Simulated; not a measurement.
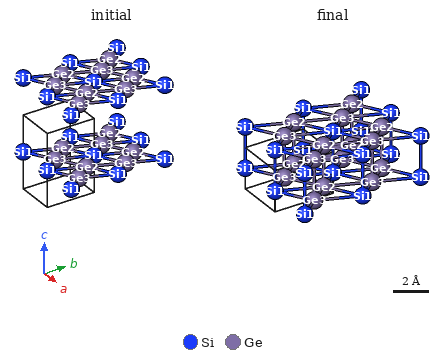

The structure of crystalline SiGe$_{2}$ (a generated structure, set up in P6/mmm) (coarse preliminary run) before (left) and after (right) a relaxation, at one scale.

The picture is a ball-and-stick view of the cell of the calculation, repeated 2 × 2 × 2 with one cell outlined, seen slightly off an axis.

All numbers below come from DFT PBE, scalar-relativistic, plane waves, PAW. Settings: plane-wave cutoff 420 eV; k-point mesh 6 × 6 × 4; occupations gaussian; smearing width 0.1 eV; no spin polarisation; cell and atoms relaxed; force threshold 0.04 eV/Å; at most 70 steps.

Describe what moved and what it gained.

Answer. After 18 accepted moves (22 points after the start) the energy has fallen by 3.103 eV per cell of the calculation. All forces vanish by symmetry, so only the cell relaxes. Pressure: 24.66 GPa at the start and 0.01 GPa at the end. The line search rejected the trial steps at points 14, 19 of the run, counted from 0. The SCF was repeated twice at an unchanged geometry on a basis and grid sized afresh for the cell, which shifted the energy by 52.5 meV per cell of the calculation at most. No atom moves by more than 0.005 Å relative to the cell. The drawn cell changes as follows: a = b 4.149 → 5.138 Å (+23.8 %), c 4.426 → 2.469 Å (−44.2 %); the volume changes by −14.4 %. Near-neighbour distances that change, for instance: Ge2–Ge2 4.426 → 2.469 Å, Si1–Si1 4.426 → 2.469 Å, Ge2–Ge3 2.396 → 2.967 Å, Si1–Ge2 2.396 → 2.967 Å. The space group stays P6/mmm (No. 191).

Time and hardware: the PBE cell relaxation behind this (3 atoms in its input) needed 41 s on one thread of Arm Neoverse V1, with a peak memory of 0.33 GiB. Command: `dft run input.yaml --threads 1 --pin off --max-ram 2560MiB --backend cpu --events-out ev --progress --plain --runs-dir out`. The host was shared, so the time is rough. The program was a development build.
